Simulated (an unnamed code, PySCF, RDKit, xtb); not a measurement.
# ZrHI3O: which of the isomers drawn lies lowest?, part 2 of 2

Which of a sample of isomers of ZrHI3O is the most stable in the gas at 298.15 K, and what are its properties? The sample is small against all isomers, and the most stable one of this formula need not be in it. One structure proposed beforehand is put among the starts (marked given), to see whether the search confirms or beats it.

xtb, the unnamed code and PySCF; isolated molecules.

**12. The ranking**

Energies in kcal/mol from c822; G adds the thermal terms to the CCSD(T)/def2-SVP + MP2/def2-TZVPP - MP2/def2-SVP energy. The columns left of the relaxed level are at the tight-binding geometries.

```csv
label,SMILES,spin,r2SCAN-D4/def2-SVP,PBE0-D4/def2-SVP,HF/def2-SVP,MP2/def2-SVP,CCSD(T)/def2-SVP + MP2/def2-TZVPP - MP2/def2-SVP,G,share at equilibrium,T1
c822,[OH][Zr]([I])([I])[I],singlet,0.0,0.0,0.0,0.0,0.0,0.0,100.0 %,0.015
c762,[OH][Zr]([I])([I])[I] ‡,triplet,71.6,60.1,48.3,71.7,65.9,63.5,< 0.1 %,0.016
```

‡ marks the bonded skeleton alone, with all bonds drawn single: no Lewis structure was assigned that passes a check against the bond lengths.

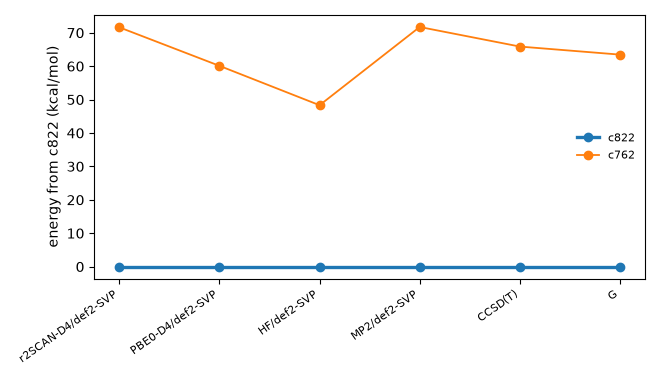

The finalists at each level, measured from c822.

Lowest found: c822, `[OH][Zr]([I])([I])[I]`, a singlet. Bond lengths: I1–Zr5 2.702 Å, I2–Zr5 2.702 Å, I3–Zr5 2.702 Å, O4–Zr5 1.872 Å, O4–H6 0.959 Å. Angles: I1–Zr5–I2 110.0°, I1–Zr5–I3 110.0°, I1–Zr5–O4 108.9°, I2–Zr5–I3 110.0°, I2–Zr5–O4 109.0°, I3–Zr5–O4 109.0°, Zr5–O4–H6 179.7°.

```xyz
6

I     2.4450   -0.9705   -1.0499
I    -1.3909    0.8339   -2.3241
I    -1.3590   -2.3785    0.7213
O     0.1256    1.0481    1.1034
Zr   -0.0292   -0.2361   -0.2499
H     0.2083    1.7031    1.7992
```

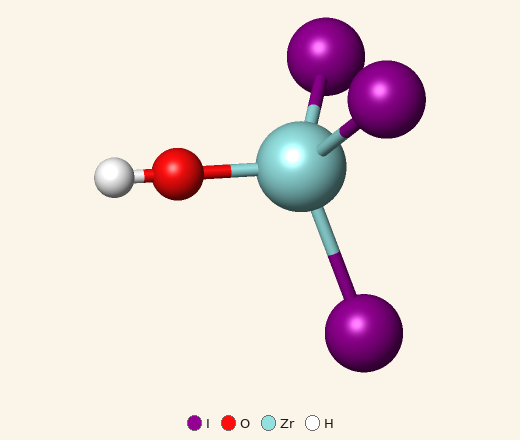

The lowest structure found, seen from a chosen angle (iodine purple, oxygen red, zirconium light teal, hydrogen white).

**13. Density, orbitals and dipole (PBE0/def2-SVPD)**

Input file input.yaml:

```yaml
crystal:
  periodic: [false, false, false]
  atoms:
    - {symbol: I, position_ang: [2.445045, -0.970457, -1.049883]}
    - {symbol: I, position_ang: [-1.390858, 0.833917, -2.324090]}
    - {symbol: I, position_ang: [-1.358951, -2.378496, 0.721255]}
    - {symbol: O, position_ang: [0.125618, 1.048083, 1.103421]}
    - {symbol: Zr, position_ang: [-0.029191, -0.236104, -0.249875]}
    - {symbol: H, position_ang: [0.208337, 1.703057, 1.799172]}
basis:
  gaussian: {orbitals: def2-SVPD}
total_charge: 0
hamiltonian: {xc: pbe0}
output: {forces: true, orbitals: {seedname: orbitals}}
```

Run with:

```bash
dft run input.yaml --threads 2 --pin off --max-ram 6090MiB --events-out events.jsonl --progress --plain --runs-dir runs
```

Output, shortened:

```text
Warning: RAYON_NUM_THREADS=2 ignored (pool sized by the plan → 2); use --threads N
Functional definition: PBE0
  name "PBE0"
[...]
1945 factors; integrals over basis functions are off by at most 1.0e-3 eV
[...]
mean field -27651.04354598 eV, -1016.1571077643 hartree, gradient 2.2e-5 eV, S^2 0.000000; 0 other end points of the search recorded, 0 dependent functions left out
[...]
reference -27651.04361076 eV, -1016.1571101450 hartree; 48, 48 occupied and 122, 122 virtual orbitals, 1945 factors
Total energy: -27651.04361076 eV, -1016.1571101450 hartree
Atom 0 at     2.445045    -0.970457    -1.049883 Å, force     0.052857    -0.013998    -0.015366 eV/Å
Atom 1 at    -1.390858     0.833917    -2.324090 Å, force    -0.028818     0.024465    -0.042401 eV/Å
Atom 2 at    -1.358951    -2.378496     0.721255 Å, force    -0.028159    -0.043957     0.022353 eV/Å
Atom 3 at     0.125618     1.048083     1.103421 Å, force     0.032156     0.248741     0.265310 eV/Å
Atom 4 at    -0.029191    -0.236104    -0.249875 Å, force    -0.015024    -0.121480    -0.128568 eV/Å
Atom 5 at     0.208337     1.703057     1.799172 Å, force    -0.013011    -0.093772    -0.101328 eV/Å
Dipole moment:     0.045740     0.368504     0.390272 e Å
```

Wall time 9.9 s (2 threads of Arm Neoverse V2, shared host); peak memory 0.67 GiB.

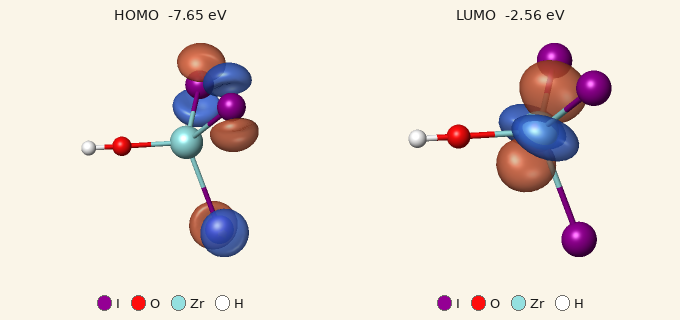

Frontier orbitals of this run, surfaces at ±0.2 Å^-3/2.

**14. Electronic excitations (TD-PBE0/def2-SVPD)**

An in-house driver calls PySCF's response routines at TD-PBE0/def2-SVPD; it has no typed input.

Output:

```text
coarse grid: 39936 points
cycle   1  E = -1008.8558595263  dE = -9.497e+01  |g| = 6.044e+00  |ddm| = 1.907e+01
cycle   2  E = -963.2343424925  dE =  4.562e+01  |g| = 1.157e+01  |ddm| = 4.133e+01
cycle   3  E = -1008.2517286023  dE = -4.502e+01  |g| = 3.270e+00  |ddm| = 4.797e+01
cycle   4  E = -988.2399561800  dE =  2.001e+01  |g| = 8.476e+00  |ddm| = 4.070e+01
cycle   5  E = -1007.9945311410  dE = -1.975e+01  |g| = 5.073e+00  |ddm| = 1.185e+01
cycle   6  E = -1006.8284289694  dE =  1.166e+00  |g| = 5.353e+00  |ddm| = 1.885e+00
cycle   7  E = -1008.2031074614  dE = -1.375e+00  |g| = 4.965e+00  |ddm| = 1.446e+00
cycle   8  E = -1009.4772893946  dE = -1.274e+00  |g| = 4.432e+00  |ddm| = 2.405e+00
cycle   9  E = -1014.2957579744  dE = -4.818e+00  |g| = 2.651e+00  |ddm| = 4.148e+00
cycle  10  E = -1014.7705525449  dE = -4.748e-01  |g| = 2.152e+00  |ddm| = 1.761e+00
cycle  11  E = -1015.7072263148  dE = -9.367e-01  |g| = 1.258e+00  |ddm| = 2.010e+00
cycle  12  E = -1015.8830125227  dE = -1.758e-01  |g| = 1.133e+00  |ddm| = 2.354e+00
cycle  13  E = -1016.1510697232  dE = -2.681e-01  |g| = 1.479e-01  |ddm| = 8.977e-01
cycle  14  E = -1016.1562831594  dE = -5.213e-03  |g| = 4.258e-02  |ddm| = 3.270e-01
cycle  15  E = -1016.1569198541  dE = -6.367e-04  |g| = 8.887e-03  |ddm| = 8.479e-02
cycle  16  E = -1016.1569435799  dE = -2.373e-05  |g| = 1.167e-03  |ddm| = 1.840e-02
cycle  17  E = -1016.1569439432  dE = -3.633e-07  |g| = 5.650e-04  |ddm| = 3.040e-03
final grid: 73120 points
cycle  18  E = -1016.1571961736  dE = -6.829e-08  |g| = 6.784e-04  |ddm| = 3.677e-03
cycle  19  E = -1016.1571959053  dE =  2.682e-07  |g| = 1.179e-03  |ddm| = 3.395e-03
cycle  20  E = -1016.1571962908  dE = -3.854e-07  |g| = 3.169e-04  |ddm| = 2.448e-03
cycle  21  E = -1016.1571963214  dE = -3.068e-08  |g| = 3.602e-05  |ddm| = 6.603e-04
cycle  22  E = -1016.1571963218  dE = -3.572e-10  |g| = 1.300e-05  |ddm| = 8.567e-05
converged SCF energy = -1016.1571963218

Static polarisability (au): isotropic 158.157, principal 126.915 173.773 173.784

Singlet excitations
state   eV       nm        f      main configurations
  1   3.9942    310.4   0.00993   H->L 0.65, H-2->L 0.15, H-1->L+1 0.15
  2   3.9949    310.4   0.00989   H->L+1 0.65, H-1->L 0.15, H-2->L+1 0.15
  3   4.0483    306.3   0.00000   H-1->L+1 0.49, H-2->L 0.49
  4   4.1498    298.8   0.00061   H-1->L 0.50, H-2->L+1 0.49
  5   4.2188    293.9   0.04628   H->L 0.27, H-2->L 0.22, H-1->L+1 0.22
  6   4.2193    293.9   0.04635   H->L+1 0.27, H-2->L+1 0.22, H-1->L 0.21
  7   4.5645    271.6   0.01894   H-3->L 0.77
  8   4.5658    271.5   0.01893   H-3->L+1 0.77

Triplet excitations (Tamm-Dancoff, eV): 3.6566 3.6569 3.8876
```

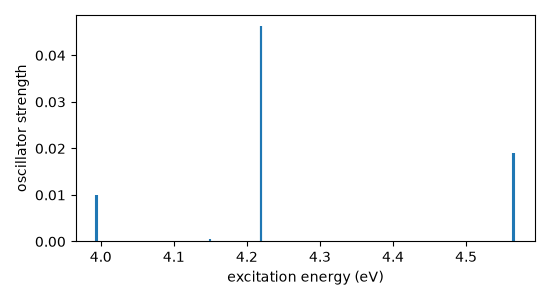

Vertical excitations as sticks.

The roots found:

```csv
excited state,energy (eV),strength
1,3.994,0.0099
2,3.995,0.0099
3,4.048,0.0000
4,4.150,0.0006
5,4.219,0.0463
6,4.219,0.0464
7,4.564,0.0189
8,4.566,0.0189
```

**15. The cation at the same geometry (PBE0/def2-SVPD)**

input.yaml: that of step 13 with these lines changed.

```diff
@@ -1 +1,3 @@
+basis:
+  gaussian: {orbitals: def2-SVPD}
 crystal:
@@ -9,6 +11,4 @@
     - {symbol: H, position_ang: [0.208337, 1.703057, 1.799172]}
-basis:
-  gaussian: {orbitals: def2-SVPD}
-total_charge: 0
-hamiltonian: {xc: pbe0}
-output: {forces: true, orbitals: {seedname: orbitals}}
+magnetization: {spin_polarized: true, initial_magnetization: 1}
+total_charge: 1
+hamiltonian: {xc: {name: PBE0}}
```

Run with:

```bash
dft run input.yaml --threads 2 --pin off --max-ram 6090MiB --events-out events.jsonl --progress --plain --runs-dir runs
```

Output:

```text
Warning: RAYON_NUM_THREADS=2 ignored (pool sized by the plan → 2); use --threads N
[... 2 set-up lines as earlier in the session ...]
  parameter a = 0.25
  parameter kappa = 0.804
  parameter beta = 0.06672455060314922
  exchange = (1 - a)*pbe_x(kappa = kappa, mu = beta*pi^2/3) + a*exact_x
  correlation = pbe_c(beta = beta)
1945 factors; integrals over basis functions are off by at most 1.0e-3 eV
mean field evaluation 1: about -27630.6019 eV, gradient 5.4e1 eV
mean field evaluation 2: about -27536.9593 eV, gradient 1.3e2 eV
mean field evaluation 4: about -27638.2060 eV, gradient 2.4e1 eV
mean field evaluation 8: about -27641.8016 eV, gradient 3.9e-1 eV
mean field evaluation 16: about -27641.8027 eV, gradient 1.8e-3 eV
mean field evaluation 32: about -27641.8027 eV, gradient 3.4e-5 eV
mean field evaluation 64: about -27641.7766 eV, gradient 4.6e-1 eV
mean field -27641.80273287 eV, -1015.8175141462 hartree, gradient 1.7e-5 eV, S^2 0.769226; 8 other end points of the search recorded, 0 dependent functions left out
reference -27641.80281993 eV, -1015.8175173454 hartree; 48, 47 occupied and 122, 123 virtual orbitals, 1945 factors
Total energy: -27641.80281993 eV, -1015.8175173454 hartree
```

Wall time 39 s (2 threads of Arm Neoverse V2, shared host); peak memory 0.98 GiB.

Difference from the parent: 9.24 eV.

**16. The anion at the same geometry (PBE0/def2-SVPD)**

input.yaml: that of step 15 with these lines changed.

```diff
@@ -1,3 +1 @@
-basis:
-  gaussian: {orbitals: def2-SVPD}
 crystal:
@@ -11,4 +9,7 @@
     - {symbol: H, position_ang: [0.208337, 1.703057, 1.799172]}
+basis:
+  gaussian: {orbitals: def2-SVPD}
+total_charge: -1
 magnetization: {spin_polarized: true, initial_magnetization: 1}
-total_charge: 1
-hamiltonian: {xc: {name: PBE0}}
+hamiltonian: {xc: pbe0}
+scf: {lower_state_search: off}
```

Run with:

```bash
dft run input.yaml --threads 2 --pin off --max-ram 6090MiB --events-out events.jsonl --progress --plain --runs-dir runs
```

Output, shortened:

```text
Warning: RAYON_NUM_THREADS=2 ignored (pool sized by the plan → 2); use --threads N
[... 2 set-up lines as earlier in the session ...]
[...]
1945 factors; integrals over basis functions are off by at most 1.0e-3 eV
[...]
mean field -27652.27188769 eV, -1016.2022484897 hartree, gradient 2.6e-6 eV, S^2 0.753594; 0 other end points of the search recorded, 0 dependent functions left out
reference -27652.27193377 eV, -1016.2022501828 hartree; 49, 48 occupied and 121, 122 virtual orbitals, 1945 factors
Total energy: -27652.27193377 eV, -1016.2022501828 hartree
Checks for a lower state left out: stability, starts, cluster_reference, orbital_swaps, neighbouring_geometries, increment
```

Run time: 19 s. Hardware: 2 threads of Arm Neoverse V2, shared host; peak memory 0.91 GiB.

Parent less the species with the added electron: 1.23 eV.

**17. The triplet at the same geometry (PBE0/def2-SVPD)**

Input file input.yaml:

```yaml
crystal:
  periodic: [false, false, false]
  atoms:
    - symbol: I
      position_ang: [2.445045, -0.970457, -1.049883]
    - symbol: I
      position_ang: [-1.390858, 0.833917, -2.324090]
    - symbol: I
      position_ang: [-1.358951, -2.378496, 0.721255]
    - symbol: O
      position_ang: [0.125618, 1.048083, 1.103421]
    - symbol: Zr
      position_ang: [-0.029191, -0.236104, -0.249875]
    - symbol: H
      position_ang: [0.208337, 1.703057, 1.799172]
basis:
  gaussian:
    orbitals: def2-SVPD
magnetization:
  spin_polarized: true
  initial_magnetization: 2
hamiltonian:
  xc: {name: PBE0}
```

Run with:

```bash
dft run input.yaml --threads 2 --pin off --max-ram 6090MiB --events-out events.jsonl --progress --plain --runs-dir runs
```

Output, shortened:

```text
Warning: RAYON_NUM_THREADS=2 ignored (pool sized by the plan → 2); use --threads N
[... 2 set-up lines as earlier in the session ...]
[...]
1945 factors; integrals over basis functions are off by at most 1.0e-3 eV
[...]
mean field -27647.42255457 eV, -1016.0240387843 hartree, gradient 1.1e-6 eV, S^2 2.006499; 18 other end points of the search recorded, 0 dependent functions left out
reference -27647.42261447 eV, -1016.0240409857 hartree; 49, 47 occupied and 121, 123 virtual orbitals, 1945 factors
Total energy: -27647.42261447 eV, -1016.0240409857 hartree
```

Run time: 4.5 min. Hardware: 2 threads of Arm Neoverse V2, shared host; peak memory 1.2 GiB.

It lies 3.62 eV above the singlet.

**18. What came out**

The summary covers parts 1 to 2.

| quantity | value |
| --- | --- |
| lowest structure found | [OH][Zr]([I])([I])[I], singlet |
| next finalist | [OH][Zr]([I])([I])[I] ‡, triplet, 63.5 kcal/mol higher in G |
| share at equilibrium, among the finalists | 100.0 % |
| funnel | 8 starts, 2 minima at GFN2-xTB from these starts, 2 screening runs, 2 relaxed, 2 ranked |
| dipole moment (PBE0/def2-SVPD) | 2.59 D |
| HOMO energy (PBE0/def2-SVPD) | -7.65 eV |
| LUMO energy (PBE0/def2-SVPD) | -2.56 eV |
| HOMO–LUMO gap (PBE0/def2-SVPD) | 5.09 eV |
| lowest excitation (TD-PBE0/def2-SVPD) | 3.99 eV (f = 0.010) |
| lowest triplet excitation, same level, Tamm-Dancoff | 3.66 eV |
| vertical ionisation energy | 9.24 eV |
| vertical electron affinity | 1.23 eV |
| vertical triplet less singlet | +3.62 eV |

In words: The lowest structure found is `[OH][Zr]([I])([I])[I]`. Among the finalists first place is clear (63.5 kcal/mol); structures outside the list aren't covered. All structures in one piece share one bonding pattern, so no isomers were compared. Spin-orbit coupling, which matters for elements this heavy, is left out. The structure proposed beforehand is the winner, but it had no rival of another bonding pattern. The search is not exhaustive (a finite list of starts, one conformer a finalist), so a lower isomer can't be ruled out. Only 1 drawn pattern was tried, so whole families of isomers are missing, and the result ranks this sample alone.

‡ marks the bonded skeleton alone, with all bonds drawn single: no Lewis structure was assigned that passes a check against the bond lengths.
